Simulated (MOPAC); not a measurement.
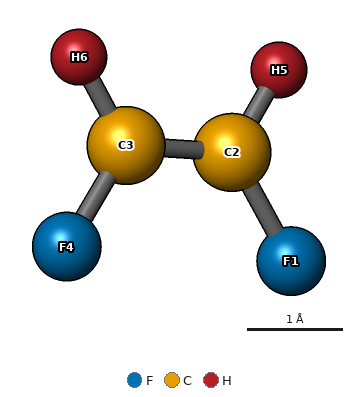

The structure (ball-and-stick view, seen at a tilt; atoms are numbered from 1 in the order of the input).

**Single-point calculation, with input and output: C2H2F2 (charge −1)**

- system: C2H2F2, charge −1, multiplicity 2
- method: PM7-TS, unrestricted, dispersion built in, COSMO solvent dmso (MOPAC 23.2.5)

The geometry is that of the parent species in another charge or spin state. The geometry comes from this level: GFN2-xTB.

What the program printed:
```
MOPAC v23.2.5
PM7-TS CALCULATION RESULTS

 *  PM7-TS     - Calculate barrier height using PM7-TS
 *  DOUBLET    - SPIN STATE DEFINED AS A DOUBLET
 *  UHF        - UNRESTRICTED HARTREE-FOCK CALCULATION
 *
 *
 *
 *                 CHARGE ON SYSTEM = -1
 *
 *
 *
 *  EPS=46.8   - USE COSMO IMPLICIT SOLVATION MODEL
 *  PRECISE    - TIGHTER CRITERIA TO BE USED
 *  1SCF       - DO 1 SCF AND THEN STOP
 *  THREADS=1  - MULTI-THREADING NOT USED
 *  SHIFT      - A DAMPING FACTOR OF  100.00 DEFINED
 *  ITRY=      - DO A MAXIMUM OF   300 ITERATIONS FOR SCF
 *  AUX        - OUTPUT AUXILIARY INFORMATION
 *  PL         - MONITOR CONVERGENCE IN DENSITY MATRIX
PM7-TS PL CHARGE=-1 SHIFT=100 DOUBLET EPS=46.8 PRECISE ITRY=300 UHF 1SCF AUX(PRECISION=6) THREADS=1

   ATOM   CHEMICAL          X               Y               Z
  NUMBER   SYMBOL      (ANGSTROMS)     (ANGSTROMS)     (ANGSTROMS)

     1       F          0.19240000  *  -0.83640000  *  -1.52080000  *
     2       C          0.40520000  *   0.02730000  *  -0.52570000  *
     3       C         -0.32740000  *   0.07640000  *   0.57240000  *
     4       F         -1.36260000  *  -0.73310000  *   0.80900000  *
     5       H          1.23960000  *   0.68720000  *  -0.70580000  *
     6       H         -0.14730000  *   0.77860000  *   1.37090000  *

          CARTESIAN COORDINATES

    NO.       ATOM           X           Y           Z

     1         F          0.1924     -0.8364     -1.5208
     2         C          0.4052      0.0273     -0.5257
     3         C         -0.3274      0.0764      0.5724
     4         F         -1.3626     -0.7331      0.8090
     5         H          1.2396      0.6872     -0.7058
     6         H         -0.1473      0.7786      1.3709

           Empirical Formula: C2 H2 F2  =     6 atoms

      MOLECULAR POINT GROUP   :   C2v

 DOUBLET STATE CALCULATION

          UHF CALCULATION, NO. OF ALPHA ELECTRONS =   13
                           NO. OF BETA  ELECTRONS =   12
 ITERATION   1 PLS= 0.100E+01 0.000E+00 ENERGY     2325.015464 DELTAE 2225.0154644
 ITERATION   2 PLS= 0.597E-01 0.184E+00 ENERGY       -5.591791 DELTAE-2330.6072556
 ITERATION   3 PLS= 0.119E-01 0.275E-01 ENERGY      -27.751590 DELTAE  -22.1597986
 ITERATION   4 PLS= 0.182E-01 0.478E-01 ENERGY     -100.865608 DELTAE  -73.1140185
 ITERATION   5 PLS= 0.300E-01 0.682E-01 ENERGY      -38.632847 DELTAE   62.2327615
 ITERATION   6 PLS= 0.104E-01 0.305E-01 ENERGY      -43.581674 DELTAE   -4.9488276
 ITERATION   7 PLS= 0.108E-01 0.246E-02 ENERGY      -44.497391 DELTAE   -0.9157166
 ITERATION   8 PLS= 0.175E-01 0.461E-02 ENERGY      -44.904001 DELTAE   -0.4066103
 ITERATION   9 PLS= 0.233E-01 0.221E-02 ENERGY      -46.142508 DELTAE   -1.2385071
 ITERATION  10 PLS= 0.302E-01 0.148E-02 ENERGY      -90.931287 DELTAE  -44.7887789
 ITERATION  11 PLS= 0.403E-01 0.367E-02 ENERGY      -67.407568 DELTAE   23.5237198
 ITERATION  12 PLS= 0.237E-01 0.202E-02 ENERGY      -75.014775 DELTAE   -7.6072077
 ITERATION  13 PLS= 0.297E-01 0.104E-02 ENERGY     -114.899754 DELTAE  -39.8849793
 ITERATION  14 PLS= 0.421E-01 0.437E-02 ENERGY      -93.465410 DELTAE   21.4343450
 ITERATION  15 PLS= 0.248E-01 0.974E-03 ENERGY      -95.057000 DELTAE   -1.5915907
 ITERATION  16 PLS= 0.225E-01 0.343E-03 ENERGY      -96.217214 DELTAE   -1.1602133
 ITERATION  17 PLS= 0.160E-01 0.859E-03 ENERGY      -96.872381 DELTAE   -0.6551676
 ITERATION  18 PLS= 0.129E-01 0.590E-03 ENERGY      -97.299775 DELTAE   -0.4273935
 ITERATION  19 PLS= 0.103E-01 0.438E-03 ENERGY     -101.565648 DELTAE   -4.2658730
 ITERATION  20 PLS= 0.250E-02 0.346E-03 ENERGY      -98.084950 DELTAE    3.4806974
 ITERATION  21 PLS= 0.349E-03 0.272E-03 ENERGY      -98.085512 DELTAE   -0.0005617
 ITERATION  22 PLS= 0.252E-03 0.103E-03 ENERGY      -98.086165 DELTAE   -0.0006527
 ITERATION  23 PLS= 0.933E-04 0.181E-04 ENERGY      -98.085779 DELTAE    0.0003853
 ITERATION  24 PLS= 0.648E-04 0.652E-05 ENERGY      -98.085788 DELTAE   -0.0000091
 ITERATION  25 PLS= 0.476E-04 0.324E-05 ENERGY      -98.085833 DELTAE   -0.0000442
 ITERATION  26 PLS= 0.120E-04 0.340E-05 ENERGY      -98.085801 DELTAE    0.0000318
 ITERATION  27 PLS= 0.818E-05 0.185E-05 ENERGY      -98.085801 DELTAE   -0.0000002
 ITERATION   1 PLS= 0.593E-05 0.112E-05 ENERGY     -163.745031 DELTAE -263.7450306
 ITERATION   2 PLS= 0.855E-02 0.950E-02 ENERGY     -163.990940 DELTAE   -0.2459091
 ITERATION   3 PLS= 0.249E-02 0.233E-02 ENERGY     -164.017374 DELTAE   -0.0264339
 ITERATION   4 PLS= 0.881E-03 0.637E-03 ENERGY     -164.025114 DELTAE   -0.0077407
 ITERATION   5 PLS= 0.965E-04 0.805E-04 ENERGY     -164.022733 DELTAE    0.0023816
 ITERATION   6 PLS= 0.543E-04 0.301E-04 ENERGY     -164.022766 DELTAE   -0.0000336
 ITERATION   7 PLS= 0.306E-04 0.186E-04 ENERGY     -164.022797 DELTAE   -0.0000304
 ITERATION   8 PLS= 0.776E-05 0.948E-05 ENERGY     -164.022780 DELTAE    0.0000163
 ITERATION   9 PLS= 0.588E-05 0.668E-05 ENERGY     -164.022781 DELTAE   -0.0000002

 -------------------------------------------------------------------------------
 PM7-TS PL CHARGE=-1 SHIFT=100 DOUBLET EPS=46.8 PRECISE ITRY=300 UHF 1SCF AUX(PRECISION=6) THREADS=1

     1SCF WAS SPECIFIED, SO BFGS WAS NOT USED
     SCF FIELD WAS ACHIEVED

                              PM7-TS CALCULATION
 ITERATION   1 PLS= 0.455E-05 0.533E-05 ENERGY     -164.022781 DELTAE -264.0227807
 ITERATION   2 PLS= 0.357E-05 0.441E-05 ENERGY     -164.022781 DELTAE   -0.0000001
 ITERATION   3 PLS= 0.282E-05 0.368E-05 ENERGY     -164.022781 DELTAE   -0.0000000
 ITERATION   4 PLS= 0.224E-05 0.309E-05 ENERGY     -164.022781 DELTAE   -0.0000000

          FINAL HEAT OF FORMATION =       -164.02278 KCAL/MOL =    -686.27131 KJ/MOL

 *                    *
 * JOB ENDED NORMALLY *
 *                    *

 TOTAL JOB TIME:             0.02 SECONDS

 == MOPAC DONE ==
```

The run was set up as follows.

Input file (run.mop):
```
PM7-TS PL CHARGE=-1 SHIFT=100 DOUBLET EPS=46.8 PRECISE ITRY=300 UHF 1SCF AUX(PRECISION=6) THREADS=1


F   0.19240 1 -0.83640 1 -1.52080 1
C   0.40520 1  0.02730 1 -0.52570 1
C  -0.32740 1  0.07640 1  0.57240 1
F  -1.36260 1 -0.73310 1  0.80900 1
H   1.23960 1  0.68720 1 -0.70580 1
H  -0.14730 1  0.77860 1  1.37090 1
```

File mol.sdf:
```

     RDKit          3D

  6  5  0  0  0  0  0  0  0  0999 V2000
    0.1924   -0.8364   -1.5208 F   0  0  0  0  0  0  0  0  0  0  0  0
    0.4052    0.0273   -0.5257 C   0  0  0  0  0  0  0  0  0  0  0  0
   -0.3274    0.0764    0.5724 C   0  0  0  0  0  0  0  0  0  0  0  0
   -1.3626   -0.7331    0.8090 F   0  0  0  0  0  0  0  0  0  0  0  0
    1.2396    0.6872   -0.7058 H   0  0  0  0  0  0  0  0  0  0  0  0
   -0.1473    0.7786    1.3709 H   0  0  0  0  0  0  0  0  0  0  0  0
  2  1  1  0
  3  2  2  0
  4  3  1  0
  5  2  1  0
  6  3  1  0
M  END
$$$$
```

Run as:
```bash
obabel mol.sdf -omop -xk "PM7-TS PL CHARGE=-1 SHIFT=100 DOUBLET EPS=46.8 PRECISE ITRY=300 UHF 1SCF AUX(PRECISION=6) THREADS=1" -O run.mop
mopac run.mop
```

Key numbers:

| quantity | value |
| --- | --- |
| outcome | converged |
| heat of formation | −164.02 kcal/mol |
| basis functions | 18 |
| hardware | 1 thread of Intel Xeon (Granite Rapids), 64 GiB of memory available, shared host |
| peak memory | 0.11 GiB |

MOPAC's energies along a path are heats of formation.
